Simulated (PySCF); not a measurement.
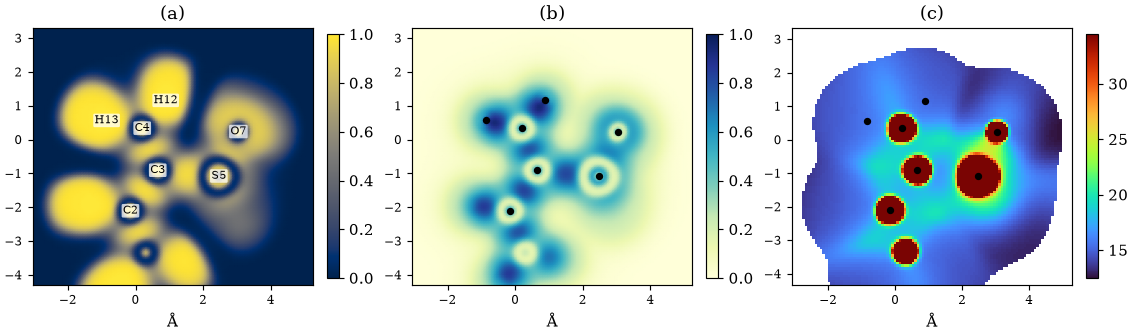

C$_{5}$H$_{8}$O$_{2}$S, SMILES `C=CC(=C)S(C)(=O)=O`. Three fields in the plane of C2, C3, C4, S5, O7, H12 and H13.

PySCF calculation, M06-2X/def2-SVP, gas phase; geometry: GFN2-xTB. No frequency check shows the geometry to be a minimum. GFN2-xTB bond lengths at metals and heavier atoms can be off by up to 0.1 Å and shapes distorted, which carries into these values.

Question: The panels show, in some order, the electron localisation function (ELF), localised orbital locator (LOL) and average local ionisation energy. Which is which?

Answer: (a) is the electron localisation function (ELF): it runs from 0 to 1 and is close to 1 over wide basins that fill the valence regions. (b) is the localised orbital locator (LOL): it runs from 0 to 1, peaks where electrons are localised, as in bonds, and fades smoothly outside. (c) is the average local ionisation energy: it is high near the heavier nuclei and lowest where loosely bound electrons reach out.

Time and hardware: the PySCF run behind this (16 atoms in its input) took 91 s of wall time on one thread of AMD EPYC (Zen 3). The host was shared, so the time is rough.
